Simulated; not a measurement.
# Zr3Si: a trial structure relaxed

Aim: relax Zr3Si from this start, AlF3 type (R-3c, No. 167), and see where it ends.

Method: DFT PBE, scalar-relativistic, plane waves, PAW.

### 1 The system as given

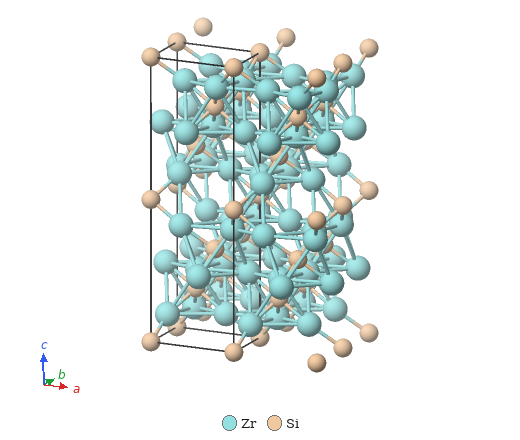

The starting structure, seen slightly off an axis (zirconium light teal, silicon light orange). 2×2×1 cells are drawn. Atoms on the faces are drawn again on the opposite ones. The cell drawn here is the conventional one.

Structure file:

```
CELL_PARAMETERS angstrom
3.06964 1.77226 5.16585
-3.06964 1.77226 5.16585
0.00000 -3.54452 5.16585
ATOMIC_POSITIONS crystal
Zr 0.17750 0.32250 0.75000
Zr 0.75000 0.17750 0.32250
Zr 0.32250 0.75000 0.17750
Zr 0.82250 0.67750 0.25000
Zr 0.25000 0.82250 0.67750
Zr 0.67750 0.25000 0.82250
Si 0.50000 0.50000 0.50000
Si 0.00000 0.00000 0.00000
```

### 2 A first look at the start

input.yaml

```yaml
crystal:
  lattice:
    - [3.0696427171, 1.7722590489, 5.1658520945]
    - [-3.0696427171, 1.7722590489, 5.1658520945]
    - [0.0, -3.544518098, 5.1658520945]
  atoms:
    - { symbol: Zr, position: [0.1775, 0.3225, 0.75] }
    - { symbol: Zr, position: [0.75, 0.1775, 0.3225] }
    - { symbol: Zr, position: [0.3225, 0.75, 0.1775] }
    - { symbol: Zr, position: [0.8225, 0.6775, 0.25] }
    - { symbol: Zr, position: [0.25, 0.8225, 0.6775] }
    - { symbol: Zr, position: [0.6775, 0.25, 0.8225] }
    - { symbol: Si, position: [0.5, 0.5, 0.5] }
    - { symbol: Si, position: [0.0, 0.0, 0.0] }
basis:
  ecutwfc: 420
kpoints:
  mp_grid: { grid: [6, 6, 6] }
hamiltonian:
  xc: pbe
scf:
  occupations: { method: gaussian, width: 0.1 }
  lower_state_search: "off"
output:
  forces: true
  stress: true
  eigenvalues: true
```

Started as:

```console
> dft run input.yaml --threads 1 --pin off --max-ram 2560MiB --backend cpu --events-out ev --progress --plain --runs-dir out
```

Log, cut to the lines that bear on the results:

```text
Warning: RAYON_NUM_THREADS=1 ignored (pool sized by the plan → 1); use --threads N
[...]
Pseudopotentials: kind: paw
Pseudopotential: Zr, paw, valence charge 12, recommended cutoff 420 eV (normal), Zr.paw
Pseudopotential: Si, paw, valence charge 4, recommended cutoff 420 eV (normal), Si.paw
Functional definition: PBE
[...]
Crystal: 8 atoms, lattice volume = 168.620 Å³
Basis set: ecut = 420 eV, 3287 PW (Γ), exchange–correlation on 90×90×90 points (8 copies of the dense FFT grid, shifted against one another)
Bands: 48, of which v1, the nominal top of the filled ones, is band 40 counted from 1 (39 counted from 0)
Symmetry: 12 space group operations
Space group: R-3c (ITA 167), of the structure as read, at distance tolerance 5.5e-5 Å
[...]
Entropy (-TS):   -0.039989 eV (-4.999 meV/atom)
Fermi energy:    12.467375 eV
[...]
--- Forces (eV/Å), atoms counted from 1 ---
  atom   1  Zr    -3.46818831     0.00000000    -0.00000000
  atom   2  Zr     1.73409416    -3.00353918    -0.00000000
  atom   3  Zr     1.73409416     3.00353918     0.00000000
  atom   4  Zr     3.46818831     0.00000000     0.00000000
  atom   5  Zr    -1.73409416     3.00353918     0.00000000
  atom   6  Zr    -1.73409416    -3.00353918    -0.00000000
  atom   7  Si     0.00000000     0.00000000     0.00000000
  atom   8  Si    -0.00000000     0.00000000     0.00000000
[...]
--- Stress (GPa, compression-positive) ---
       43.938307       0.000000       0.000000
        0.000000      43.938307      -0.000000
        0.000000      -0.000000      46.284167
  P = ⅓ Tr σ = 44.7203 GPa (447.203 kbar)
--- Band table (eV; the first three rows and the last of 32) ---
[...]
```

It took 14 s on 1 thread of Intel Xeon Platinum 8375C at 2.90GHz (Ice Lake), shared host; peak memory 0.58 GiB.

Read-out: pressure 44.7 GPa, largest force 3.47 eV/Å, gap on this mesh none (metal). Stress or forces are large, so a loose relaxation on a coarse mesh comes first.

(Continued in part 2 of 3.)
